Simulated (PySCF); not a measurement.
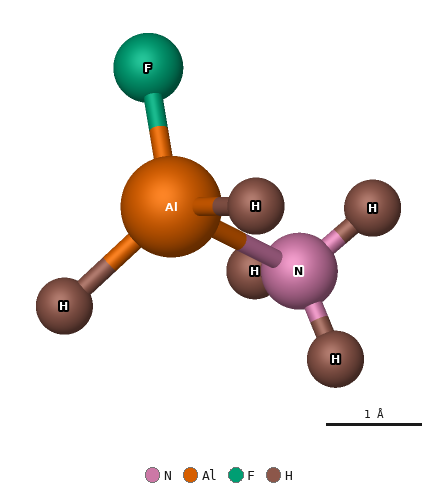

Fig. 1: The structure (ball-and-stick view, seen at a tilt). Sticks mark near contacts.

**Excited-state calculation of AlNH5F**

- system: AlNH5F
- method: TDDFT B3LYP/LANL2DZ, vertical, gas phase, core orbitals frozen in the response (PySCF 2.14.0)

Some settings of this run were made unusual or wrong on purpose. The geometry comes from this level: GFN2-xTB.

### Input file
```
{"job": {"kind": "uv", "xc": "B3LYP", "basis": "LANL2DZ", "nstates": 12, "ntriplets": 0, "tda": false, "grid": 0, "scf": {"max_cycle": 98}}, "charge": 0, "multiplicity": 1}
N     -0.988936    -0.019198    -0.064828
Al     1.082078    -0.060798     0.048029
F      1.218635     1.562695     0.369248
H     -1.346624     0.326229     0.824112
H     -1.250764     0.648566    -0.787955
H     -1.436038    -0.907529    -0.268622
H      1.440845    -0.518006    -1.382875
H      1.289861    -1.022546     1.238327
```

The first line tells a small driver script what to run in PySCF; the rest is the geometry in Å.

Launched with:
```bash
OMP_NUM_THREADS=1 python <driver script> task.json out
```

### What the program printed
```
final grid: 6872 points
cycle   1  E = -159.5945051305  dE = -8.489e-01  |g| = 6.876e-01  |ddm| = 2.536e+00
cycle   2  E = -159.4363123583  dE =  1.582e-01  |g| = 1.208e+00  |ddm| = 1.379e+00
cycle   3  E = -159.6908729974  dE = -2.546e-01  |g| = 6.984e-02  |ddm| = 8.839e-01
cycle   4  E = -159.6917993041  dE = -9.263e-04  |g| = 4.139e-02  |ddm| = 8.796e-02
cycle   5  E = -159.6921664644  dE = -3.672e-04  |g| = 4.686e-03  |ddm| = 3.064e-02
cycle   6  E = -159.6921729398  dE = -6.475e-06  |g| = 3.535e-04  |ddm| = 5.192e-03
cycle   7  E = -159.6921729652  dE = -2.535e-08  |g| = 1.802e-05  |ddm| = 3.396e-04
cycle   8  E = -159.6921729653  dE = -1.206e-10  |g| = 4.674e-06  |ddm| = 3.713e-05
converged SCF energy = -159.6921729653

Static polarisability (au): isotropic 26.200, principal 25.859 26.231 26.510

Singlet excitations
state   eV       nm        f      main configurations
  1   6.5403    189.6   0.00004   H->L 0.99
  2   7.5811    163.5   0.00149   H->L+1 0.99
  3   8.0654    153.7   0.19692   H-1->L 0.98
  4   8.8578    140.0   0.02099   H->L+2 0.62, H-3->L 0.35
  5   8.8620    139.9   0.01233   H-2->L 0.75, H-1->L+1 0.23
  6   8.9065    139.2   0.01054   H-3->L 0.64, H->L+2 0.33
  7   8.9604    138.4   0.03943   H->L+3 0.62, H-1->L+1 0.26, H-2->L 0.10
  8   9.0810    136.5   0.06732   H-1->L+1 0.43, H->L+3 0.35, H-2->L 0.11
  9   9.6728    128.2   0.06665   H-4->L 0.88
 10   9.7123    127.7   0.00637   H->L+4 0.77, H-3->L+1 0.19
 11   9.7470    127.2   0.16061   H-2->L+1 0.85
 12   9.8705    125.6   0.06548   H-3->L+1 0.79, H->L+4 0.18
```

### What the run reported

| quantity | value |
| --- | --- |
| outcome | converged |
| total energy | −159.692173 hartree |
| HOMO | −7.35 eV |
| LUMO | 0.18 eV |
| dipole moment | 5.92 D |
| mean polarisability | 26.20 a.u. |
| lowest excitation | 6.54 eV |
| hardware | 1 CPU thread, shared host |
| wall time | 2.8 s |
| peak memory | 0.39 GiB |

Some settings of this run were drawn to be unusual or wrong; see grid = 0. It converged; results that depend on the unusual settings are not reference values.

Hardware used: one thread of Arm Neoverse V1. The machine was shared with other jobs.
